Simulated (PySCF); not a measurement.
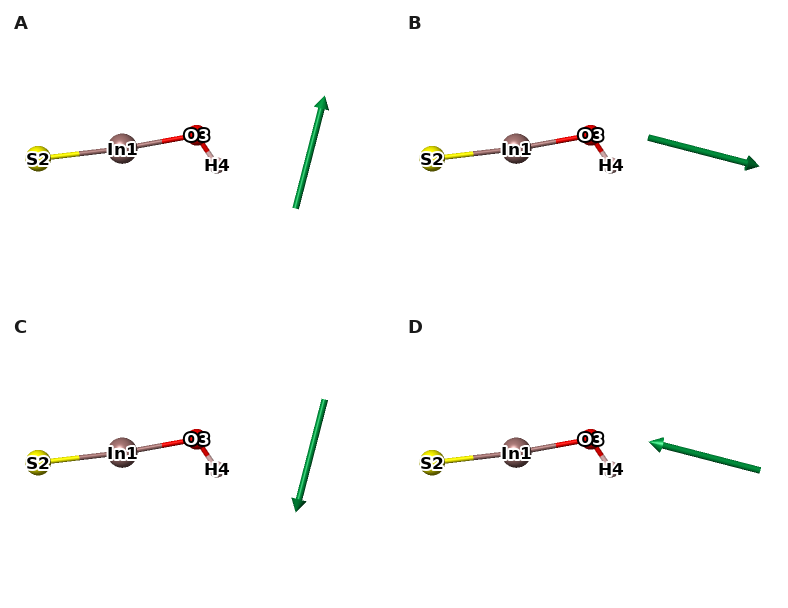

The same molecule four times, each with an arrow. The geometry was computed by an optimisation with PBE0/def2-TZVP with core potentials. Method: RKS-based PBE0, In def2-TZVP with ECP28, S def2-TZVP, O def2-TZVP, H def2-TZVP; scalar-relativistic core potentials; density fitting (PySCF 2.14.0).

> Which arrow points along the dipole moment, from the negative to the positive end?

B. The dipole moment is 3.72 D; it points from the side of S2 to the side of H4 (the outermost atoms at the two ends).

Run time: the PySCF run behind this (4 atoms in its input) took 70 s of wall time on 2 threads (processor not recorded).
